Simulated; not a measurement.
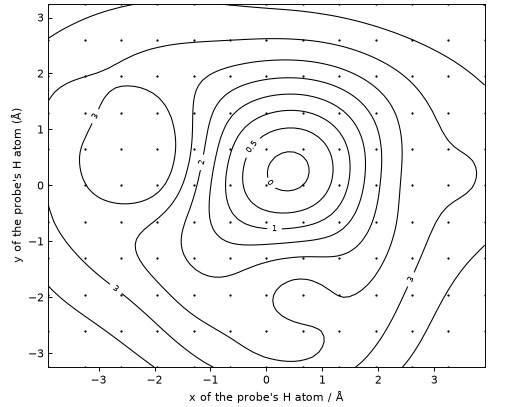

Energy landscape of C₂H₇NOSi (SMILES CN1C[SiH]1O) with the probe H2. The probe is moved over a plane parallel to the molecule's main plane, 3.30 Å above it. The first coordinate is: x of the probe's H atom; the second: y of the probe's H atom. Nothing is relaxed (molecule and probe rigid, the probe upright with H nearest the plane). The grid has 13 × 11 points. Points are written as (first, second). Energies are in kJ/mol, from the lowest grid point. All numbers below come from RKS B3LYP-D4/def2-SVPD.

Drawn: contour lines labelled in kJ/mol, dots at the grid points. Between grid points the surface is interpolated. 

**Summarise what can be read from the map.**

The lowest grid point is at (0.65 Å, 0.00 Å). The bottom of the well lies between grid points, at about (0.40 Å, 0.24 Å), about 0.15 kJ/mol lower on the interpolated surface. The highest grid point, (3.90 Å, 3.25 Å), lies 4.01 kJ/mol above the lowest. Fitted over the points near the minimum, the curvatures are about 0.021 and 0.025 eV/Å² along the soft and the stiff direction.

The values on the grid:

```tsv
y of the probe's H atom ↓, x of the probe's H atom →	−3.90	−3.25	−2.60	−1.95	−1.30	−0.65	0.00	0.65	1.30	1.95	2.60	3.25	3.90
3.25	3.74	3.63	3.53	3.48	3.48	3.52	3.55	3.60	3.66	3.75	3.84	3.93	4.01
2.60	3.49	3.30	3.16	3.08	3.03	3.01	2.98	3.00	3.11	3.30	3.50	3.67	3.83
1.95	3.18	3.00	2.97	2.87	2.62	2.31	2.09	2.06	2.29	2.69	3.07	3.34	3.57
1.30	2.94	2.91	3.18	3.16	2.48	1.60	1.05	0.96	1.39	2.12	2.77	3.11	3.30
0.65	2.90	3.03	3.38	3.38	2.41	1.06	0.21	0.09	0.76	1.84	2.68	2.98	3.09
0.00	2.95	2.98	3.30	3.14	2.11	0.86	0.06	0.00	0.74	1.87	2.70	2.94	3.08
−0.65	3.06	2.81	2.72	2.46	1.83	1.16	0.79	0.84	1.30	2.07	2.75	3.08	3.32
−1.30	3.30	2.96	2.66	2.31	1.92	1.76	1.90	2.04	2.05	2.37	2.89	3.30	3.59
−1.95	3.56	3.31	3.02	2.65	2.26	2.19	2.44	2.64	2.49	2.64	3.11	3.53	3.79
−2.60	3.79	3.62	3.40	3.07	2.69	2.45	2.39	2.45	2.58	2.88	3.34	3.70	3.91
−3.25	3.95	3.84	3.70	3.48	3.17	2.87	2.67	2.63	2.84	3.22	3.59	3.85	4.00
```

Each point was launched as `dft run input.yaml --threads 1 --pin off --max-ram 2560MiB --backend cpu --events-out ev --progress --plain --runs-dir out`. The whole map (143 points run) took 26 min on 1 thread of Intel(R) Xeon(R) Platinum 8375C CPU @ 2.90GHz (Ice Lake) (shared host).
